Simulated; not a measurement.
# The 1T-PbClBr monolayer under a gate

Wanted: Fermi level and gate voltage of the 1T-PbClBr monolayer as it is charged.

Calculated with an electronic-structure code; plane-wave DFT, PBE-D3(BJ), built-in PAW.

## Step 1: Set-up

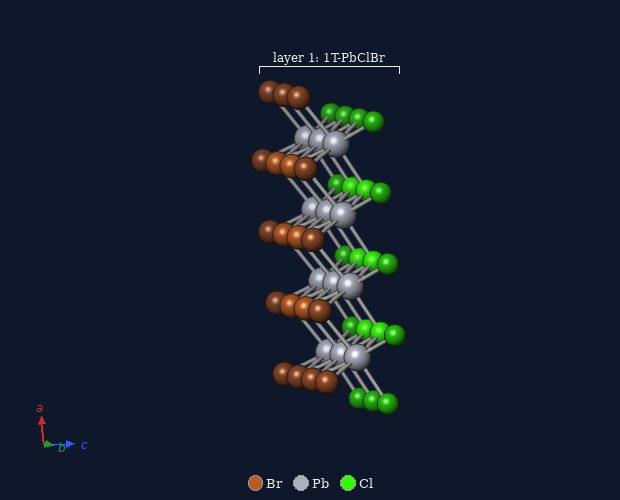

The cell as given, from the side, with the c axis across the page (bromine orange, lead light grey, chlorine green). 3×2×1 cells are drawn. Some periodic images of atoms are drawn too.

The cell holds 3 atoms: 1 Br, 1 Pb and 1 Cl. Cell: a = 3.500 Å, b = 3.500 Å, c = 36.992 Å, α = 90.0°, β = 90.0°, γ = 120.0°. Vacuum lies along c.

As a file:

```cif
data_structure
_symmetry_space_group_name_H-M 'P 1'
_symmetry_Int_Tables_number 1
_cell_length_a 3.4997
_cell_length_b 3.4997
_cell_length_c 36.9918
_cell_angle_alpha 90.000
_cell_angle_beta 90.000
_cell_angle_gamma 120.000
_cell_volume 392.38
loop_
_atom_site_label
_atom_site_type_symbol
_atom_site_fract_x
_atom_site_fract_y
_atom_site_fract_z
_atom_site_occupancy
Br1 Br 0.66667 0.33333 0.45956 1
Pb2 Pb 0.00000 0.00000 0.50409 1
Cl3 Cl 0.33333 0.66667 0.54044 1
```

## Step 2: Relaxation

The starting cell is a guess, so the in-plane lattice and the atoms are relaxed first, with the slab cut off from its images along the normal.

input.yaml

```yaml
crystal:
  lattice:
    - [3.499742, 0.0, 0.0]
    - [-1.749871, 3.0308654787, 0.0]
    - [0.0, 0.0, 36.9918058107]
  atoms:
    - { symbol: Br, position: [0.6666666667, 0.3333333333, 0.459561236] }
    - { symbol: Pb, position: [0.0, 0.0, 0.5040937073] }
    - { symbol: Cl, position: [0.3333333333, 0.6666666667, 0.540438764] }
  periodic: [true, true, false]
kpoints:
  mp_grid: { grid: [12, 12, 1] }
hamiltonian:
  xc: pbe
  dispersion: d3bj
scf:
  occupations: { method: fermi_dirac, width: 0.05 }
  convergence: { dr2_threshold: 1.0e-09 }
relax:
  f_tol: 0.004
  max_steps: 90
  cell: {}
output:
  write_potential: true
  write_density: true
  volumetric_format: npy
```

Started as:

```sh
$ dft run input.yaml --threads 4 --pin off --max-ram 6144MiB --backend cpu --events-out ev --progress --plain --runs-dir out
```

Numbers of over 12 decimals in the logs are rounded to 6 here.

The program printed:

```text
Warning: relax.cell: scf.convergence.dr2_threshold = 1e-9 eV is looser than the 1.77738787723e-10 eV advised for a relaxation that steers and ends on the stress (1e-10 eV for each atom of the cell: 3, times the square of relax.cell.stress_2d_tol = 0.05 N/m over 13.0 Å (the atoms' height at the walk's start and 5 Å past either face), 3.849e-2 GPa, over a crystal's default 0.05). What an SCF threshold leaves in a stress goes as its square root, and in the free energy as the threshold itself, and one threshold admits the most on a small cell: [figures from the program's tests cut] Set scf.convergence.dr2_threshold to 1.77738787723e-10 eV or tighter. [rest of the remark cut]
Engine: dft, x86_64-unknown-linux-gnu
Pseudopotentials: kind: paw
Pseudopotential: Br, paw, valence charge 7, recommended cutoff 420 eV (normal), Br.paw
Pseudopotential: Pb, paw, valence charge 14, recommended cutoff 420 eV (normal), Pb.paw
Pseudopotential: Cl, paw, valence charge 7, recommended cutoff 420 eV (normal), Cl.paw
Functional definition: PBE
  parameter kappa = 0.804
  parameter beta = 0.066725
  exchange = pbe_x(kappa = kappa, mu = beta*pi^2/3)
  correlation = pbe_c(beta = beta)
Crystal: 3 atoms, lattice volume = 392.381 Å³
Basis set: ecut = 420 eV, 7629 PW (Γ), exchange–correlation on 48×48×500 points (8 copies of the dense FFT grid, shifted against one another)
Bands: 18, of which v1, the nominal top of the filled ones, is band 14 counted from 1 (13 counted from 0)
Symmetry: 6 space group operations
Space group: P3m1 (ITA 156), of the structure as read, at distance tolerance 7.3e-5 Å
k-points: 19 of 144 (time reversal used)
Non-local potential: Br, projectors of the file, l = 0: 2, l = 1: 2, l = 2: 2
Non-local potential: Pb, projectors of the file, l = 0: 2, l = 1: 2, l = 2: 2, l = 3: 2
Non-local potential: Cl, projectors of the file, l = 0: 2, l = 1: 2, l = 2: 2
PAW form: soft (Blöchl's): semilocal exchange-correlation on the pseudo side does not see the compensation charge
PAW one-centre angular grid: Br, 110 points (default); XC on 64 Gauss nodes
PAW one-centre angular grid: Pb, 590 points (default); XC on 64 Gauss nodes
PAW one-centre angular grid: Cl, 110 points (default); XC on 64 Gauss nodes
Initial density: superposition of atomic densities (neutral atoms: chi_scale 0, normalization atom), corrected by the library's trained network
Initial wavefunctions: pseudopotential atomic-orbital guess
Functional: x = pbe(κ = 0.804, μ = 0.219515), c = pbe(β = 0.066725)
SCF iter   1: F=—  HF=-15768.155977 eV  |F-HF|=—  |Δ(HF+E_count)|=         —  Δρ=1.60e-3  dr2=1.94e-2  ethr=1.77e-3  ⟨swp⟩=19.4  Hψ=4283  notcnv=0
preconditioner: auto → Resta (q_TF=auto, 1.757 Å⁻¹)  ε∞=1.4  [insulator: Δε(μ)=2.136 eV  Ē_g=15.571 eV  σ=0.050 eV  W_gap=1.00  n_scr=20 (ndim 8)  ℏωp=9.9 eV  f_vac=0.809  D(μ)=0.00/eV (n_scr^D=0)  ε∞_Penn≈1.4  vacuum switching on, ρ_ref=1.8e-2 e/Å³]
SCF iter   2: F=—  HF=-15768.154965 eV  |F-HF|=—  |Δ(HF+E_count)|=   1.01e-3  Δρ=1.04e-3  dr2=2.12e-2  ethr=6.92e-5  ⟨swp⟩=4.7  Hψ=1217  notcnv=0
SCF iter   3: F=—  HF=-15768.154735 eV  |F-HF|=—  |Δ(HF+E_count)|=   2.30e-4  Δρ=8.62e-4  dr2=1.69e-2  ethr=6.92e-5  ⟨swp⟩=5.0  Hψ=844  notcnv=0
SCF iter   4: F=—  HF=-15768.153180 eV  |F-HF|=—  |Δ(HF+E_count)|=   1.55e-3  Δρ=3.34e-4  dr2=1.10e-3  ethr=6.04e-5  ⟨swp⟩=2.9  Hψ=504  notcnv=0
SCF iter   5: F=—  HF=-15768.153152 eV  |F-HF|=—  |Δ(HF+E_count)|=   2.78e-5  Δρ=9.70e-5  dr2=7.14e-5  ethr=3.92e-6  ⟨swp⟩=3.1  Hψ=759  notcnv=0
SCF iter   6: F=—  HF=-15768.153205 eV  |F-HF|=—  |Δ(HF+E_count)|=   5.27e-5  Δρ=2.88e-5  dr2=4.01e-6  ethr=2.55e-7  ⟨swp⟩=3.4  Hψ=839  notcnv=0
SCF iter   7: F=—  HF=-15768.153212 eV  |F-HF|=—  |Δ(HF+E_count)|=   6.99e-6  Δρ=1.85e-5  dr2=2.50e-6  ethr=1.43e-8  ⟨swp⟩=3.2  Hψ=841  notcnv=0
SCF iter   8: F=—  HF=-15768.153193 eV  |F-HF|=—  |Δ(HF+E_count)|=   1.97e-5  Δρ=8.70e-6  dr2=8.19e-7  ethr=8.95e-9  ⟨swp⟩=2.3  Hψ=639  notcnv=0
SCF iter   9: F=—  HF=-15768.153192 eV  |F-HF|=—  |Δ(HF+E_count)|=   1.65e-7  Δρ=1.93e-6  dr2=3.37e-8  ethr=2.93e-9  ⟨swp⟩=3.1  Hψ=687  notcnv=0
SCF iter  10: F=—  HF=-15768.153192 eV  |F-HF|=—  |Δ(HF+E_count)|=   7.69e-9  Δρ=3.84e-7  dr2=1.11e-9  ethr=1.20e-10  ⟨swp⟩=3.1  Hψ=780  notcnv=0
SCF iter  11: F=-15768.153192 eV  HF=-15768.153192 eV  |F-HF|=7.28e-12  |Δ(HF+E_count)|=  8.73e-11  Δρ=7.77e-8  dr2=3.72e-11  ethr=3.57e-12  ⟨swp⟩=13.0  Hψ=3110  notcnv=0
SCF 1 converged in 11 iterations: F = -15768.153192 eV  dr2 = 3.72e-11
  greatest PAW one-centre occupation: 0.985 electrons in one spin orbital (limit 2), on the Pb atom at site 1 (counted from 0), in its partial waves of l = 2
relax step   1: F+E_penalty+E_count = -15768.15319235 eV  Δ(F+E_penalty+E_count) = +0.000e0 eV  max|allowed force component| = 6.796e0 eV/Å  Δτ_max = 0.0000 Å  P = +32.634 N/m  Ω = 392.381 Å³  fix = [c, alpha, beta]  reactions: c +0.000 N/m  (11 SCF iters, accepted)
Crystal: 3 atoms, lattice volume = 402.806 Å³
Basis set: ecut = 420 eV, 7749 PW (Γ), exchange–correlation on 48×48×500 points (8 copies of the dense FFT grid, shifted against one another)
Initial density: handed on by an earlier stage of this run
Initial wavefunctions: those handed on with the density
iter 1 solved again at ethr=5.34e-4 eV; its pass at ethr=3.10e-3 eV (dr2=1.49e-1 eV) is discarded
SCF iter   1: F=—  HF=-15770.492662 eV  |F-HF|=—  |Δ(HF+E_count)|=         —  Δρ=3.23e-3  dr2=1.47e-1  ethr=5.34e-4  ⟨swp⟩=1.9  Hψ=3171  notcnv=0
preconditioner: auto → Resta (q_TF=auto, 1.749 Å⁻¹)  ε∞=1.4  [insulator: Δε(μ)=2.649 eV  Ē_g=14.901 eV  σ=0.050 eV  W_gap=1.00  n_scr=20 (ndim 8)  ℏωp=9.8 eV  f_vac=0.802  D(μ)=0.00/eV (n_scr^D=0)  ε∞_Penn≈1.4  vacuum switching on, ρ_ref=1.6e-2 e/Å³]
SCF iter   2: F=—  HF=-15770.465936 eV  |F-HF|=—  |Δ(HF+E_count)|=   2.67e-2  Δρ=1.63e-3  dr2=4.96e-2  ethr=5.26e-4  ⟨swp⟩=4.5  Hψ=727  notcnv=0
SCF iter   3: F=—  HF=-15770.459856 eV  |F-HF|=—  |Δ(HF+E_count)|=   6.08e-3  Δρ=9.91e-4  dr2=1.92e-2  ethr=1.77e-4  ⟨swp⟩=4.3  Hψ=784  notcnv=0
SCF iter   4: F=—  HF=-15770.457742 eV  |F-HF|=—  |Δ(HF+E_count)|=   2.11e-3  Δρ=5.95e-4  dr2=9.45e-4  ethr=6.85e-5  ⟨swp⟩=2.6  Hψ=523  notcnv=0
SCF iter   5: F=—  HF=-15770.457984 eV  |F-HF|=—  |Δ(HF+E_count)|=   2.42e-4  Δρ=1.99e-4  dr2=1.62e-4  ethr=3.37e-6  ⟨swp⟩=3.2  Hψ=709  notcnv=0
SCF iter   6: F=—  HF=-15770.458009 eV  |F-HF|=—  |Δ(HF+E_count)|=   2.52e-5  Δρ=5.47e-5  dr2=7.73e-6  ethr=5.79e-7  ⟨swp⟩=2.9  Hψ=641  notcnv=0
SCF iter   7: F=—  HF=-15770.458013 eV  |F-HF|=—  |Δ(HF+E_count)|=   4.19e-6  Δρ=1.11e-5  dr2=4.04e-7  ethr=2.76e-8  ⟨swp⟩=3.4  Hψ=771  notcnv=0
[...]
relax step   5: F+E_penalty+E_count = -15772.54404329 eV  Δ(F+E_penalty+E_count) = -1.933e-1 eV  max|allowed force component| = 2.458e-2 eV/Å  Δτ_max = 0.0452 Å  P = +1.658 N/m  Ω = 523.843 Å³  energy of the carried Pulay correction = -2.915e-3 eV  fix = [c, alpha, beta]  reactions: c +0.000 N/m  (9 SCF iters, accepted)
relax step   6: F+E_penalty+E_count = -15772.60683575 eV  Δ(F+E_penalty+E_count) = -6.279e-2 eV  max|allowed force component| = 1.160e-1 eV/Å  Δτ_max = 0.0781 Å  P = -0.209 N/m  Ω = 569.260 Å³  energy of the carried Pulay correction = -3.740e-3 eV  fix = [c, alpha, beta]  reactions: c -0.000 N/m  (9 SCF iters, accepted)
relax step   7: F+E_penalty+E_count = -15772.60853661 eV  Δ(F+E_penalty+E_count) = -1.701e-3 eV  max|allowed force component| = 6.979e-2 eV/Å  Δτ_max = 0.0118 Å  P = -0.117 N/m  Ω = 569.774 Å³  energy of the carried Pulay correction = -3.749e-3 eV  fix = [c, alpha, beta]  reactions: c -0.000 N/m  (7 SCF iters, accepted)
relax step   8: F+E_penalty+E_count = -15772.60940263 eV  Δ(F+E_penalty+E_count) = -8.660e-4 eV  max|allowed force component| = 5.043e-3 eV/Å  Δτ_max = 0.0171 Å  P = +0.003 N/m  Ω = 570.701 Å³  energy of the carried Pulay correction = -3.765e-3 eV  fix = [c, alpha, beta]  reactions: c +0.000 N/m  (8 SCF iters, accepted)
relax step   9: F+E_penalty+E_count = -15772.60940317 eV  Δ(F+E_penalty+E_count) = -5.434e-7 eV  max|allowed force component| = 4.052e-4 eV/Å  Δτ_max = 0.0004 Å  P = -0.000 N/m  Ω = 570.773 Å³  energy of the carried Pulay correction = -3.766e-3 eV  fix = [c, alpha, beta]  reactions: c -0.000 N/m  (5 SCF iters, accepted)
relax step  10: F+E_penalty+E_count = -15772.65819597 eV  Δ(F+E_penalty+E_count) = -4.879e-2 eV  max|allowed force component| = 6.784e-4 eV/Å  Δτ_max = 0.0000 Å  P = +0.742 N/m  Ω = 570.773 Å³  fix = [c, alpha, beta]  reactions: c +0.000 N/m  stress off target by 7.42e-1 N/m on what of the cell is left free  SCF on the basis re-selected at this cell (its energy is not comparable with the rows above)  (8 SCF iters)
relax step  11: F+E_penalty+E_count = -15772.67730980 eV  Δ(F+E_penalty+E_count) = -1.911e-2 eV  max|allowed force component| = 1.195e-2 eV/Å  Δτ_max = 0.0483 Å  P = +0.289 N/m  Ω = 592.916 Å³  energy of the carried Pulay correction = -2.901e-4 eV  fix = [c, alpha, beta]  reactions: c +0.000 N/m  (8 SCF iters, accepted)
relax step  12: F+E_penalty+E_count = -15772.68148385 eV  Δ(F+E_penalty+E_count) = -4.174e-3 eV  max|allowed force component| = 3.706e-3 eV/Å  Δτ_max = 0.0382 Å  P = +0.009 N/m  Ω = 609.158 Å³  energy of the carried Pulay correction = -5.099e-4 eV  fix = [c, alpha, beta]  reactions: c +0.000 N/m  (8 SCF iters, accepted)
iter 1 solved again at ethr=1.47e-6 eV; its pass at ethr=3.10e-3 eV (dr2=4.11e-4 eV) is discarded
SCF iter   1: F=—  HF=-15772.681804 eV  |F-HF|=—  |Δ(HF+E_count)|=         —  Δρ=2.80e-5  dr2=9.05e-7  ethr=1.47e-6  ⟨swp⟩=4.6  Hψ=4223  notcnv=0
eigensolver tolerance schedule: the retry pair's looser diagonalisation over-reported the residual by 452.74 of it (diagonalisation noise at 0.27 of the residual, at the tolerance the schedule requests for it); recorded, not acted on — ethr = c·dr2/N_el stays at c = 1.0e-1
preconditioner: auto → Resta (q_TF=auto, 1.633 Å⁻¹)  ε∞=1.3  [insulator: Δε(μ)=2.984 eV  Ē_g=13.843 eV  σ=0.050 eV  W_gap=1.00  n_scr=18 (ndim 8)  ℏωp=8.0 eV  f_vac=0.812  D(μ)=0.00/eV (n_scr^D=0)  ε∞_Penn≈1.3  vacuum switching on, ρ_ref=1.4e-2 e/Å³]
SCF iter   2: F=—  HF=-15772.681910 eV  |F-HF|=—  |Δ(HF+E_count)|=   1.07e-4  Δρ=1.28e-5  dr2=1.55e-7  ethr=3.23e-9  ⟨swp⟩=3.9  Hψ=1001  notcnv=0
SCF iter   3: F=—  HF=-15772.681940 eV  |F-HF|=—  |Δ(HF+E_count)|=   2.99e-5  Δρ=3.30e-6  dr2=4.91e-8  ethr=5.54e-10  ⟨swp⟩=2.5  Hψ=600  notcnv=0
SCF iter   4: F=—  HF=-15772.681944 eV  |F-HF|=—  |Δ(HF+E_count)|=   3.43e-6  Δρ=1.35e-6  dr2=4.54e-8  ethr=1.75e-10  ⟨swp⟩=3.5  Hψ=693  notcnv=0
SCF iter   5: F=-15772.681945 eV  HF=-15772.681944 eV  |F-HF|=2.15e-7  |Δ(HF+E_count)|=   6.24e-7  Δρ=4.66e-7  dr2=8.15e-10  ethr=3.57e-12  ⟨swp⟩=15.5  Hψ=3398  notcnv=0
SCF 13 converged in 5 iterations: F = -15772.681945 eV  dr2 = 8.15e-10
relax step  13: F+E_penalty+E_count = -15772.68194450 eV  Δ(F+E_penalty+E_count) = -4.607e-4 eV  max|allowed force component| = 3.747e-3 eV/Å  Δτ_max = 0.0000 Å  P = +0.008 N/m  Ω = 609.158 Å³  fix = [c, alpha, beta]  reactions: c +0.000 N/m  stress off target by 7.56e-3 N/m on what of the cell is left free  SCF on the basis re-selected at this cell (its energy is not comparable with the rows above)  (5 SCF iters)
basis re-selected at this cell: Δ(F+E_penalty+E_count) = -4.607e-4 eV, ΔP = -0.002 N/m vs the last step (what re-selecting the basis moved, of the pressure what is left beyond the Pulay correction that the steps carried, after the strain that the cell walked since its last selection, with what the two solves' SCF thresholds leave and, on support functions, any second-order correction that the steps lacked; it is no m [...]
WARN: The output density's exchange-correlation potential varies sharply where the density is thin. Do not read a vacuum level from v_tot or v_xc, or from such a field of the output density. On a cell that repeats whose density bears no net charge and no dipole along the vacuum's axis use v_es (v_loc + v_h of the components); under efield.dipole_correction with no amplitude use v_es + v_field, which holds any externa [...]
SCF converged after 5 iterations
Free energy (F): -15772.681945 eV
Harris-Foulkes:  -15772.681944 eV  (|F-HF|=2.15e-7)
Internal energy: -15772.681945 eV  (E = F + TS)
E sigma→0 (E₀):  -15772.681945 eV
Fermi energy:    -5.604647 eV
--- Per-component energies (eV) ---
  E_band       = -438.102780
  E_kinetic    = 579.307817
  E_local      = -35324.274867  (includes V_loc(G=0)·N_el)
  E_nonlocal   = 448.699412
  E_hartree    = 17276.307294
  E_xc         = -592.278037
  E_vxc        = -357.439708  (∫ρ·V_xc dr)
  E_paw        = -13307.930708  (= ΣΔE_a)
  E_vpaw       = -337.008910  (= ΣTr[D̂ρ^β])
  E_aug_tail   = 0.000136  (compensation charges beyond the density's cutoff)
  E_ewald      = 15147.965002
  E_disp       = -0.477994  (pairwise vdW)
  E_smearing   = -0.000000  (= −TS)
  E_closure    = -0.000000  (closes the sum)
  Σ components = -15772.681945   (vs F -15772.681945, Δ=0.00e0)
--- Forces (eV/Å), atoms counted from 1 ---
  atom   1  Br     0.00000000     0.00000000     0.00257895
  atom   2  Pb     0.00000000     0.00000000     0.00116718
  atom   3  Cl    -0.00000000    -0.00000000    -0.00374758
  max |Σ_I F_I| component: 1.45e-6 eV/Å
--- 2D stress c σ (N/m, compression-positive) ---
        0.007563       0.000000      -0.000000
        0.000000       0.007563       0.000000
       -0.000000       0.000000       0.000000
  P = ½ c Tr σ = 0.0076 N/m
--- Band table (eV; the first three rows and the last of 19) ---
  k-point 0: bands = [... 10 lower, -8.2885, -7.9451, -7.9451, -7.5987, -4.1849, -2.5156, -2.5156, -0.6128]
  k-point 1: bands = [... 10 lower, -8.2833, -8.0991, -7.9547, -7.4752, -4.0048, -2.6476, -2.4578, -0.4684]
  k-point 2: bands = [... 10 lower, -8.4380, -8.2081, -7.9811, -7.3242, -3.6369, -2.7742, -2.3121, -0.2123]
  k-point 18: bands = [... 10 lower, -9.3051, -8.2501, -8.1267, -7.1691, -2.4273, -2.3090, -1.9070, 1.3129]
--- Relaxed structure (11 steps of the walk, 11 accepted, 2 SCFs on fresh bases) ---
  F+E_penalty+E_count = -15772.68194450 eV   max|allowed force component| = 3.747e-3 eV/Å   (the final SCF, on the basis selected at the relaxed cell)
  cell:  # Å, volume = 609.1575 Å³
    - [4.360605, 0.0, 0]
    - [-2.180302, 3.776395, 0]
    - [0, 0, 36.9918058107]
  atoms:
    - { symbol: Br, position: [0.666667, 0.333333, 0.456706] }
    - { symbol: Pb, position: [0, 0, 0.503533] }
    - { symbol: Cl, position: [0.333333, 0.666667, 0.543855] }
```

Elapsed: 31 s, on 4 threads of Intel Xeon 6975P-C (Granite Rapids), shared host; peak memory 0.98 GiB; 2 min of CPU time.

Step by step:

```tsv
step	energy less that of the first step (eV)	largest force component (eV/Å)	volume (Å³)
1	0.0000	6.7960	392.38
2	-2.3048	3.9932	402.81
3	-3.7799	1.0628	439.14
4	-4.1976	0.2908	480.54
5	-4.3909	0.0246	523.84
6	-4.4536	0.1160	569.26
7	-4.4553	0.0698	569.77
8	-4.4562	0.0050	570.70
9	-4.4562	0.0004	570.77
10*	-4.5050	0.0007	570.77
11	-4.5241	0.0120	592.92
12	-4.5283	0.0037	609.16
13*	-4.5288	0.0037	609.16
```

Relaxation steps marked * repeat the geometry before them on a plane-wave basis chosen anew for their cell, so energy and pressure can jump there.

Forces are held to the 6 operations that the run works with; a distortion that breaks them can't arise in this run.

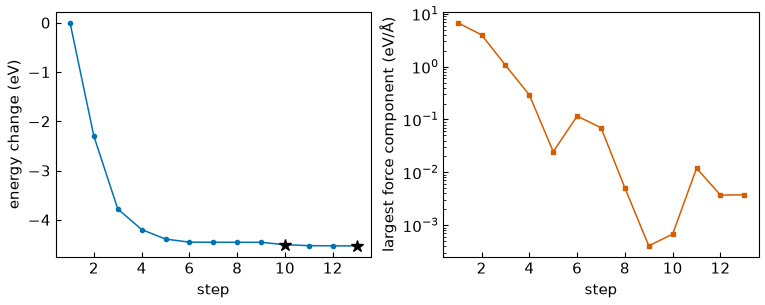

Energy and largest force along the relaxation. Stars mark steps on a basis chosen anew.

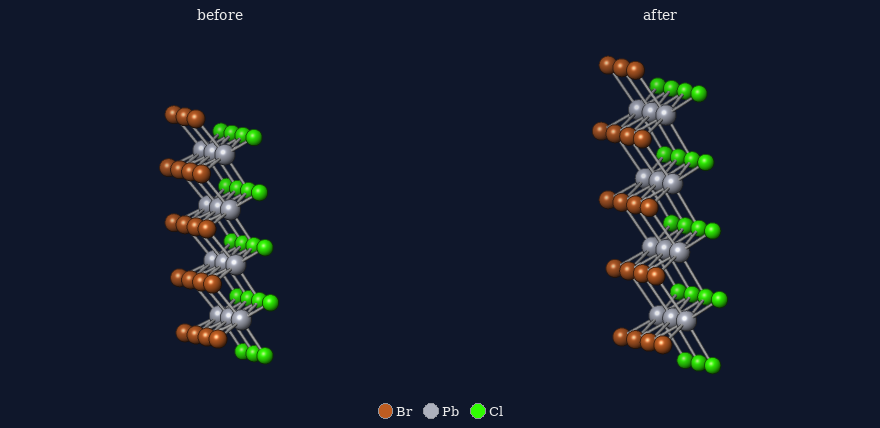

Before and after, at one scale.

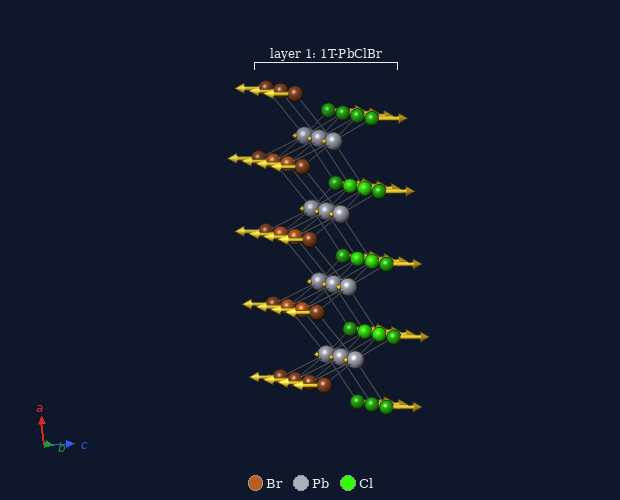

Displacements in the relaxation, exaggerated, measured against the changing cell; the longest in the cell stands for 0.13 Å. 3×2×1 cells are drawn. Some periodic images of atoms are drawn too.

```tsv
cell as run	before	after	change
a (Å)	3.500	4.361	+24.6 %
b (Å)	3.500	4.361	+24.6 %
```

The atoms that moved most (Å, along periodic axes as changes of fractional coordinates times the final cell, across vacuum about the mean position):

```tsv
atom	dx	dy	dz	length
Cl3	0.000	0.000	0.126	0.126
Br1	0.000	0.000	-0.106	0.106
Pb2	0.000	0.000	-0.021	0.021
```

Final coordinates:

```xyz
3
Lattice="4.3606 0.0000 0.0000 -2.1803 3.7764 0.0000 0.0000 0.0000 36.9918" Properties=species:S:1:pos:R:3
Br    2.1803    1.2588   16.8944
Pb    0.0000    0.0000   18.6266
Cl    0.0000    2.5176   20.1182
```

Numbers from this step:

```yaml
gap_on_the_k_mesh: 2.984 eV
```

The lattice constant a goes from 3.500 to 4.361 Å.

(Continued in part 2 of 4.)

[Logs are printed without paths, hosts, clocks, repeated set-up lines and the standing remarks that a program may print on its own settings, such as how far it seeks lower states.]

[Hosts, paths, dates, database ids (printed as entryN), source tags and the programs' standing remarks are cut or masked in the printed files.]

[Maps of the electrostatic potential energy from the program leave out the sawtooth potential of an applied field or a dipole correction, so their vacuum need not be flat; planar profiles and work functions include it.]
